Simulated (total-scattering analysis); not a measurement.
# Neighbours in amorphous Cu₃₇Zr₆₃

Amorphous Cu₃₇Zr₆₃ at 300 K, in a periodic box of 500 atoms; classical molecular dynamics, Finnis-Sinclair Cu-Zr potential (Mendelev, file CuZr_mm.eam.fs of the LAMMPS distribution). The density is 6.87 g/cm³. All curves are averages over 8.0 ps. How it was made: 500 atoms placed at random at 6.52 g/cm³, melted at 2870 K for 8 ps, cooled at 100 K/ps. So fast a quench leaves no time for crystals.

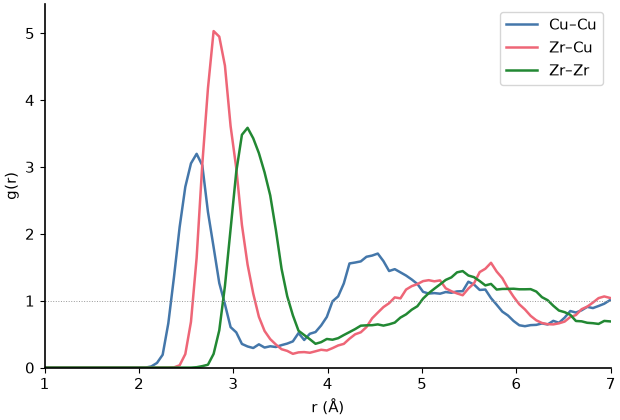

The Cu–Cu curve has its first peak at 2.59 Å and its first minimum at 3.42 Å. Counting up to there gives 2.66 Cu atoms around each Cu. g(r) doesn't fall to zero there (it stays at 0.32), so the count depends somewhat on where the shell is taken to end. Far out g(r) tends to 1, the average density: there is no long-range order. Where g is still large at the end of a shell, the count depends much on where that end is set.

| pair a–b | first peak (Å) | end of the first shell (Å) | g there | b around a | a around b |
| --- | --- | --- | --- | --- | --- |
| Cu–Cu | 2.59 | 3.42 | 0.32 | 2.66 | 2.66 |
| Zr–Cu | 2.81 | 3.72 | 0.23 | 4.75 | 7.96 |
| Zr–Zr | 3.14 | 3.90 | 0.39 | 8.56 | 8.56 |

Unless a measurement is named, the values are calculated.

Cost of the run (LAMMPS, dynamics of 24444 steps in all, Zr313Cu187, 500 atoms): 46 s of wall time on 1 thread of Arm Neoverse V1, shared host.
